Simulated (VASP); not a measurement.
# Density of states by layer: Ti(101̄0)

A slab of 12 layers with Ti(101̄0) faces, relaxed. Calculated in VASP with the r²SCAN functional (a plane-wave cutoff of 320 eV and 10 × 7 × 1 k-points). The map gives each layer's density of states an atom. Energies come in steps of 0.2 eV.

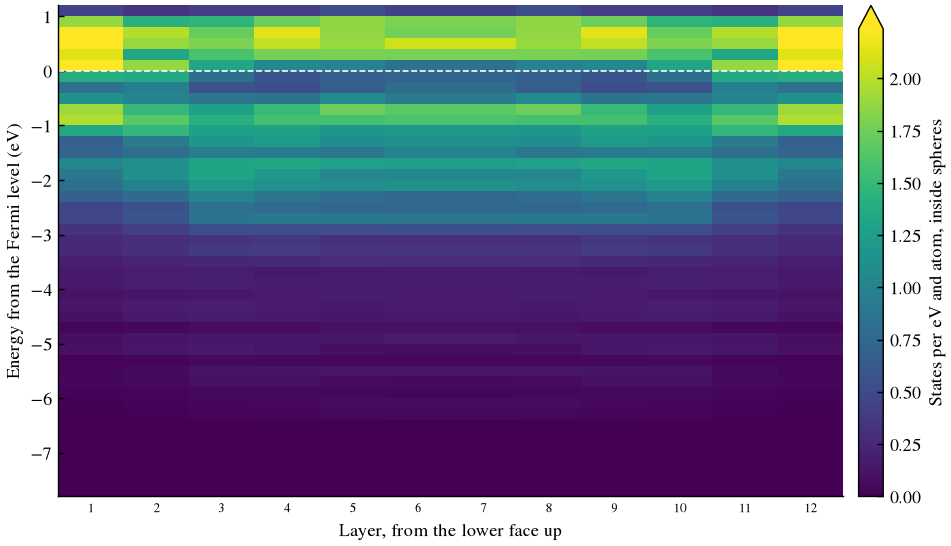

On average between 0 and 1 eV the outermost layers have 2.2 states per eV and atom, the middle layer 1.7. Between −4 and −2 eV the outermost layers have 0.38 states per eV and atom on average, the middle layer 0.53.

Measured cost: 2.4 min on 4 MPI ranks of Intel Xeon Platinum 8488C (Sapphire Rapids), shared host (VASP, SCF, r2SCAN, Ti, 12 atoms, k-mesh 10×7×1, cutoff 320 eV).
